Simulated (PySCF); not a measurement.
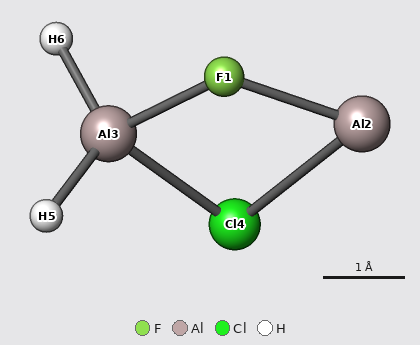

Figure 1. The starting structure (ball-and-stick view, seen at a tilt; atoms are numbered from 1 in the order of the input). Sticks mark near contacts. Bond lengths as drawn: Al–Cl 2.29 to 2.56 Å, Al–F 1.86 to 1.90 Å and Al–H 1.59 Å.

# Al2H2ClF: geometry relaxation

- system: Al2H2ClF
- method: RKS PBE0-D4/def2-TZVP, density fitting (PySCF 2.14.0)

Input:
```python
import json, numpy as np
from pyscf import gto, scf, dft, mp, cc
EV, BOHR = 27.211386245988, 0.529177210903
mol = gto.M(atom="""
F -0.572053 0.275122 1.172844
Al -1.656008 -1.265408 0.891602
Al 0.579754 0.662603 -0.229490
Cl -0.307647 -1.172693 -1.279191
H 0.069352 1.994993 -0.933328
H 2.062372 0.353314 0.258474
""", basis="def2-tzvp", charge=0, spin=0, max_memory=4335, verbose=0)
def mean_field(mol, dm=None):
    mf = dft.RKS(mol, xc="pbe0").density_fit()
    mf.conv_tol = 1e-9; mf.grids.level = 4
    mf.kernel(dm0=dm)
    if not mf.converged: mf = mf.newton().run(mf.mo_coeff, mf.mo_occ)
    assert mf.converged
    return mf
def d4(mol):
    from pyscf.dispersion.dftd4 import DFTD4Dispersion
    real = gto.M(atom=[(mol.atom_pure_symbol(i), mol.atom_coord(i)) for i in range(6)], unit='B', charge=mol.charge, spin=None, basis='def2-svp', verbose=0)
    r = DFTD4Dispersion(real, xc="pbe0", atm=True).get_dispersion(grad=True); return r["energy"], r["gradient"]
def energy_and_gradient(mol, dm=None):
    mf = mean_field(mol, dm); e, g = d4(mol)
    return mf, (mf.e_tot + e) * EV, (mf.nuc_grad_method().kernel()[:6] + g) * EV / BOHR
out = {}
# rational-function steps on a BFGS-updated Hessian; the first Hessian (eV/A^2) comes from GFN2-xTB
H = np.load("h0.npy"); x = mol.atom_coords(unit="A").ravel(); dm = old = None; trust = 0.2; steps = []
for it in range(90):
    mol.set_geom_(x.reshape(-1, 3), unit="A"); mf, e, g = energy_and_gradient(mol, dm); g = g.ravel(); dm = mf.make_rdm1()
    print(f"relax step {it + 1}: E = {e:.6f} eV, largest force component {abs(g).max():.4f} eV/A", flush=True); steps.append([e, x.reshape(-1, 3).tolist(), (-g).reshape(-1, 3).tolist()])
    if abs(g).max() < 0.008: out['converged'] = True; break
    if old is not None:
        s, z = x - old[0], g - old[1]
        if s @ z > 1e-8: H = H + np.outer(z, z) / (s @ z) - np.outer(H @ s, H @ s) / (s @ H @ s)
        trust = max(0.03, trust / 2) if e > old[2] + 1e-4 else min(0.35, trust * 1.3)
    w, V = np.linalg.eigh(H); w = np.maximum(abs(w), 0.08); f = V.T @ g; M = np.diag(np.append(w, 0.0)); M[-1, :-1] = M[:-1, -1] = f
    dx = V @ (-f / (w - np.linalg.eigvalsh(M)[0])); big = np.linalg.norm(dx.reshape(-1, 3), axis=1).max(); dx *= min(1, trust / big)
    old = (x, g, e); x = x + dx
out.update(energy=e, forces=steps[-1][2], positions=steps[-1][1], steps=steps)
out['s2'] = mf.spin_square()[0]; out['nelec'] = mol.nelec
print(f"Total energy {out['energy']:.6f} eV, <S^2> {out['s2']:.4f}")
json.dump(out, open("out.json", "w"), default=float)
```

Run on 2 threads of Arm Neoverse V1, 23 GiB of memory available, shared host.

Run as:
```bash
OMP_NUM_THREADS=2 python run.py
```

The program's output:
```
relax step 1: E = -28459.066040 eV, largest force component 0.3329 eV/A
relax step 2: E = -28459.074855 eV, largest force component 0.2325 eV/A
relax step 3: E = -28459.083727 eV, largest force component 0.0652 eV/A
relax step 4: E = -28459.083215 eV, largest force component 0.0719 eV/A
relax step 5: E = -28459.084188 eV, largest force component 0.0227 eV/A
relax step 6: E = -28459.083927 eV, largest force component 0.0518 eV/A
relax step 7: E = -28459.084288 eV, largest force component 0.0061 eV/A
```

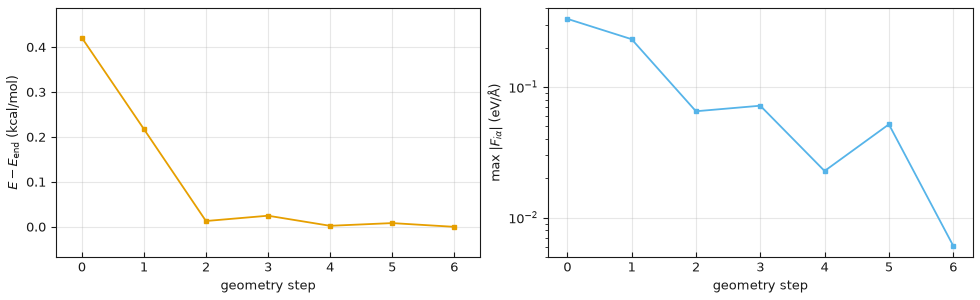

Figure 2. Progress of the relaxation, step by step (the first geometry is step 0 here and step 1 in the log).

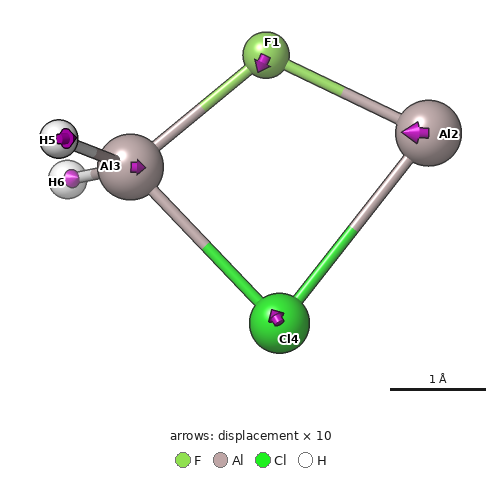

Figure 3. The starting structure with the displacements as pink arrows, magnified 10 times (ball-and-stick view, seen at a tilt). The two geometries are laid on each other by the best rigid fit. The energy falls by 0.42 kcal/mol in 6 geometry steps. The largest force component goes from 0.33 to 0.0061 eV/Å. Al2 moves most after the best rigid fit: 0.030 Å. By element the largest moves are Al 0.030 Å, H 0.026 Å, F 0.021 Å, Cl 0.019 Å. Distances before and after: F1–Al3 1.856 → 1.824 Å, Al3–Cl4 2.293 → 2.263 Å, F1–Al2 1.905 → 1.878 Å, Al2–Cl4 2.557 → 2.532 Å. (Atoms are counted from 1 in the order of the input.)

```
Total energy -28459.084288 eV, <S^2> 0.0000
```

Trajectory as extended XYZ (Å, eV, eV/Å), 7 frames, from step=1 to step=7:
```
6
Properties=species:S:1:pos:R:3:forces:R:3 step=1 energy=-28459.06604
F    -0.5721    0.2751    1.1728    0.1064  -0.1162  -0.3329
Al   -1.6560   -1.2654    0.8916    0.1855   0.2023  -0.0414
Al    0.5798    0.6626   -0.2295   -0.2206  -0.1675   0.1430
Cl   -0.3076   -1.1727   -1.2792    0.0556   0.2080   0.2023
H     0.0694    1.9950   -0.9333    0.0725  -0.1730   0.0980
H     2.0624    0.3533    0.2585   -0.1971   0.0476  -0.0676
6
Properties=species:S:1:pos:R:3:forces:R:3 step=2 energy=-28459.07485
F    -0.5468    0.2795    1.1503   -0.1065   0.0355   0.2325
Al   -1.6140   -1.2231    0.8798   -0.1488  -0.1469   0.0468
Al    0.5615    0.6424   -0.2222    0.2258   0.1889  -0.1210
Cl   -0.2946   -1.1457   -1.2621   -0.0597  -0.1671  -0.1309
H     0.0594    1.9615   -0.9093   -0.0157   0.0953  -0.0485
H     2.0265    0.3422    0.2550    0.1080  -0.0041   0.0220
6
Properties=species:S:1:pos:R:3:forces:R:3 step=3 energy=-28459.08373
F    -0.5492    0.2682    1.1585    0.0274   0.0409   0.0087
Al   -1.6351   -1.2379    0.9009    0.0198   0.0076  -0.0235
Al    0.5783    0.6551   -0.2288   -0.0652  -0.0616   0.0304
Cl   -0.3072   -1.1543   -1.2600    0.0034  -0.0038  -0.0121
H     0.0759    1.9809   -0.9138   -0.0086   0.0225  -0.0089
H     2.0506    0.3557    0.2422    0.0249  -0.0031   0.0079
6
Properties=species:S:1:pos:R:3:forces:R:3 step=4 energy=-28459.08321
F    -0.5338    0.2887    1.1757   -0.0299  -0.0719  -0.0456
Al   -1.6221   -1.2299    0.8974    0.0040   0.0263   0.0297
Al    0.5763    0.6564   -0.2186    0.0296   0.0150  -0.0271
Cl   -0.3150   -1.1553   -1.2584    0.0200   0.0577   0.0486
H     0.0734    1.9841   -0.9091    0.0100  -0.0286   0.0090
H     2.0563    0.3507    0.2387   -0.0311   0.0030  -0.0141
6
Properties=species:S:1:pos:R:3:forces:R:3 step=5 energy=-28459.08419
F    -0.5354    0.2813    1.1729    0.0192   0.0074  -0.0200
Al   -1.6219   -1.2239    0.9103   -0.0094  -0.0111   0.0003
Al    0.5803    0.6559   -0.2243    0.0098   0.0227   0.0129
Cl   -0.3069   -1.1470   -1.2569   -0.0090  -0.0091   0.0027
H     0.0762    1.9851   -0.9083    0.0042  -0.0108   0.0079
H     2.0582    0.3542    0.2376   -0.0126   0.0031  -0.0024
6
Properties=species:S:1:pos:R:3:forces:R:3 step=6 energy=-28459.08393
F    -0.5244    0.2864    1.1697   -0.0303   0.0006   0.0518
Al   -1.6212   -1.2218    0.9154    0.0219   0.0219  -0.0061
Al    0.5870    0.6637   -0.2210   -0.0132  -0.0309  -0.0151
Cl   -0.3127   -1.1456   -1.2449    0.0067  -0.0056  -0.0205
H     0.0835    1.9888   -0.9075   -0.0046   0.0192  -0.0110
H     2.0635    0.3585    0.2345    0.0215  -0.0023   0.0027
6
Properties=species:S:1:pos:R:3:forces:R:3 step=7 energy=-28459.08429
F    -0.5214    0.2906    1.1778    0.0011   0.0016   0.0003
Al   -1.6158   -1.2139    0.9219    0.0005   0.0002  -0.0001
Al    0.5875    0.6631   -0.2217   -0.0030  -0.0061  -0.0008
Cl   -0.3122   -1.1425   -1.2475    0.0015   0.0043   0.0033
H     0.0835    1.9908   -0.9055   -0.0013   0.0035  -0.0016
H     2.0660    0.3577    0.2317    0.0032  -0.0008   0.0003
```

Results in brief:

- outcome: converged
- total energy: −28459.0843 eV
- largest force (length of the vector) at the end: 0.007 eV/Å
- wall time: 99 s (CPU time 3.1 min)
- peak memory: 1.4 GiB
